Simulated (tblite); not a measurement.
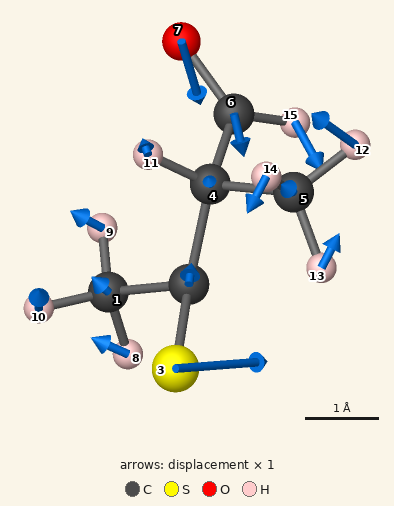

A relaxation of C₅H₈OS (charge −1, multiplicity 2). The starting structure is drawn; blue arrows show the displacements, at their true length. The two geometries are superimposed by the best rigid fit.

Style: ball-and-stick. Shown from a free direction.

All numbers below come from tblite, GFN2-xTB geometry optimisation, gas phase. 

> Which element moves most?

Sulfur: up to 2.03 Å, against 1.27 Å for oxygen.

> Describe the change and its energy.

The largest move after the best rigid fit is that of the S atom, 2.03 Å. By element the largest moves are S 2.03 Å, O 1.27 Å, H 1.08 Å, C 0.64 Å. Near-neighbour distances that change, for instance: C–C 2.504 → 1.704 Å, C–S 1.780 → 1.716 Å, C–H 1.126 → 1.089 Å, C–C 1.483 → 1.513 Å. Bond angles that change, for instance: C–C–C 114.5° → 68.9°, C–C–C 106.9° → 119.8°, C–C–H 123.8° → 113.1°. The energy falls by 118.7 kJ/mol in 100 geometry steps. The run took 0.5 s on 1 thread of Arm Neoverse V2 (shared host).
